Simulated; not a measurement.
# CdC4: a trial structure relaxed

Where does this trial cell of CdC4 go when cell and atoms are let free?

Computed with an electronic-structure code (DFT PBE, scalar-relativistic, plane waves, PAW, unless a step's input says otherwise).

**1. The system as given**

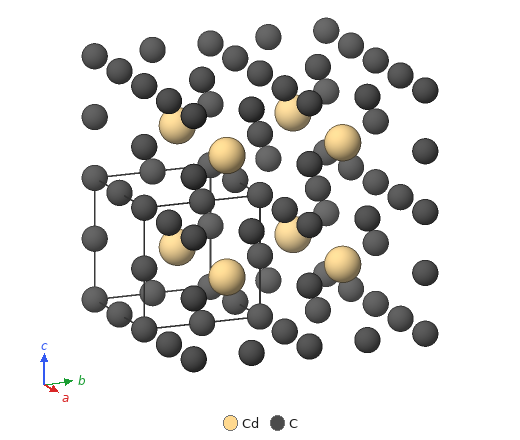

Start, viewed slightly off an axis; cadmium orange, carbon dark grey. 2×2×2 cells are drawn. Atoms on the faces are drawn again on the opposite ones.

Coordinates:

```cif
data_structure
_symmetry_space_group_name_H-M 'Pm-3m'
_symmetry_Int_Tables_number 221
_cell_length_a 4.0116
_cell_length_b 4.0116
_cell_length_c 4.0116
_cell_angle_alpha 90.000
_cell_angle_beta 90.000
_cell_angle_gamma 90.000
_cell_volume 64.56
loop_
_atom_site_label
_atom_site_type_symbol
_atom_site_symmetry_multiplicity
_atom_site_Wyckoff_symbol
_atom_site_fract_x
_atom_site_fract_y
_atom_site_fract_z
_atom_site_occupancy
Cd1 Cd 1 b 0.50000 0.50000 0.50000 1
C1 C 3 d 0.50000 0.00000 0.00000 1
C2 C 1 a 0.00000 0.00000 0.00000 1
```

A structure generator made this guess: random cell by space group and Wyckoff sites (Pm-3m, No. 221). Lengths come from tabulated atomic sizes and are only a guess.

**2. The guess as it stands, on a coarse mesh**

The input, input.yaml:

```yaml
crystal:
  lattice:
    - [4.01162833, 0.0, 0.0]
    - [0.0, 4.01162833, 0.0]
    - [0.0, 0.0, 4.01162833]
  atoms:
    - { symbol: Cd, position: [0.5, 0.5, 0.5] }
    - { symbol: C, position: [0.5, 0.0, 0.0] }
    - { symbol: C, position: [0.0, 0.5, 0.0] }
    - { symbol: C, position: [0.0, 0.0, 0.5] }
    - { symbol: C, position: [0.0, 0.0, 0.0] }
basis:
  ecutwfc: 420
kpoints:
  mp_grid: { grid: [4, 4, 4] }
hamiltonian:
  xc: pbe
scf:
  occupations: { method: gaussian, width: 0.1 }
  lower_state_search: "off"
output:
  forces: true
  stress: true
  eigenvalues: true
```

On the command line:

```console
> dft run input.yaml --threads 1 --pin off --max-ram 2048MiB --backend cpu --events-out ev --progress --plain --runs-dir out
```

Output, cut to the lines that bear on the results:

```text
[...]
SCF converged after 7 iterations
Free energy (F): -9240.963571 eV
[...]
E sigma→0 (E₀):  -9240.950435 eV
Entropy (-TS):   -0.026272 eV (-5.254 meV/atom)
Fermi energy:    7.958195 eV
[...]
--- Forces (eV/Å), atoms counted from 1 ---
  atom   1  Cd     0.00000000     0.00000000     0.00000000
  atom   2  C      0.00000000    -0.00000000    -0.00000000
  atom   3  C      0.00000000     0.00000000     0.00000000
  atom   4  C      0.00000000    -0.00000000     0.00000000
  atom   5  C     -0.00000000     0.00000000     0.00000000
[...]
--- Stress (GPa, compression-positive) ---
      -22.304816       0.000000       0.000000
        0.000000     -22.304816       0.000000
        0.000000       0.000000     -22.304816
  P = ⅓ Tr σ = -22.3048 GPa (-223.048 kbar)
--- Band table (eV; the first three rows and the last of 10) ---
  k-point 0: bands = ["-94.1091", "-55.1697", "-55.1697", "-55.1697", "-6.2913", "-0.7650", "-0.7650", "0.0613", "0.0613", "0.0613", "1.0597", "1.0597", "2.5176", "2.5176", "2.5176", "3.3169", "8.4505", "8.4505", "8.4505", "8.5883", "8.5883", "8.5883", "10.3492"]
[...]
```

Run time: 1.3 s. Hardware: 1 thread of Arm Neoverse V1, shared host; peak memory 0.28 GiB.

Read-out: pressure -22.3 GPa, largest force 0.00 eV/Å, gap on this mesh none (metal). A cheap, loose relaxation comes first.

[end of part 1 of 3]
